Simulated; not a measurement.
## How methods differ on AlH5O (Al(H2O)H3)

The species is AlH5O (7 atoms), meant as a singlet with charge 0. As SMILES, `[H][Al]([H])([H])<-[OH2]`. The shape comes from GFN2-xTB, which is rough for such elements, and wasn't checked as a minimum.

| atom | x (Å) | y (Å) | z (Å) |
| --- | --- | --- | --- |
| Al | 0.0382 | -0.0633 | -0.8780 |
| O | -0.0249 | 0.0381 | 1.0091 |
| H | -0.7347 | -0.3195 | 1.5558 |
| H | 0.5880 | 0.5682 | 1.5313 |
| H | 1.6072 | -0.0401 | -0.9784 |
| H | -0.7357 | 1.2458 | -1.2695 |
| H | -0.7379 | -1.4292 | -0.9703 |

Quantity: the energy change with the Al1–H5 bond stretched from 1.572 to 2.359 Å, in eV. The values are calculated.

```csv
level,kind,program,value (eV),less FCI/STO-3G,CPU time (all runs)
HF/STO-3G (restricted),Hartree–Fock,unnamed code,4.12,+0.83,0.16 s
revPBE/STO-3G (restricted),GGA,unnamed code,2.96,-0.33,2.1 s
PBE0/STO-3G (restricted),global hybrid,unnamed code,3.36,+0.07,2.1 s
r2SCAN0/STO-3G (restricted),hybrid meta-GGA,unnamed code,3.49,+0.20,4.7 s
RPA@PBE/STO-3G (restricted),RPA,unnamed code,3.19,-0.10,3.1 s
CCSD/STO-3G (restricted),coupled cluster or CI,unnamed code,3.31,+0.02,0.24 s
CCSDT/STO-3G (restricted),coupled cluster or CI,unnamed code,3.29,0.00,0.45 s
FCI/STO-3G,exact in the basis,unnamed code,3.29,0.00,21 s
```

FCI/STO-3G is exact within its basis and frozen core, so for wave-function methods in that basis the difference is their error; functionals converge differently with the basis, so for them it is only a difference. A spin-restricted reference rises too steeply as a bond breaks; here HF/STO-3G lie well above the multireference or unrestricted value. The first shape isn't each level's own minimum. The values span 2.96 to 4.12 eV. All rows use very small basis sets, so none should be taken for the real molecule's value. In so small a basis fixed costs decide the times, and correlated methods can beat functionals. CPU times are rough (shared hosts).

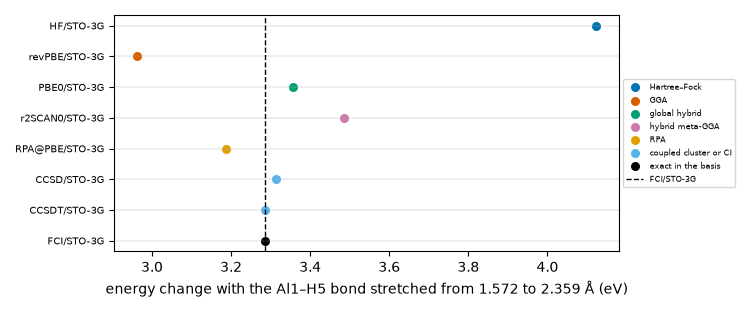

The values of the table, level by level.

Hardware for the timed run behind this: one thread of Arm Neoverse V2. The machine was shared, and the program was a development build.
